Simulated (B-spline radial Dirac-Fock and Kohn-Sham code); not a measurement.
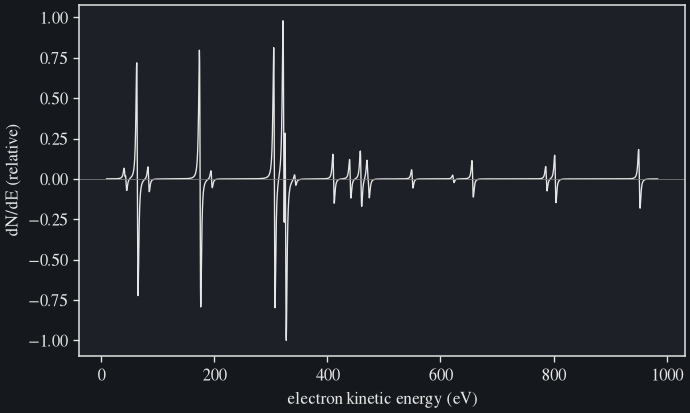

Auger and Coster–Kronig groups that fill an N4 (4d3/2) hole, broadened by 4.0 eV full width and differentiated. Kinetic energies count from the vacuum level; very weak lines are left out. It refers to nobelium in charge state +2 (No²⁺) ([Rn] 5f14), inside a Watson sphere of charge −2 and radius 2.4 Å that stands in for a crystal. Method: independent-particle Coulomb rates on relativistic LDA orbitals, configuration-average energies from Dirac–Fock (computed with a B-spline radial code). Widths ruled by Coster–Kronig decay come out up to twice the measured ones in this model.

Q: How wide is the N4 level from this decay?

A: The non-radiative width is 6.38 eV.

Q: Which group is strongest?

A: N4-N7O4 at 326.2 eV, 15 % of the non-radiative width.
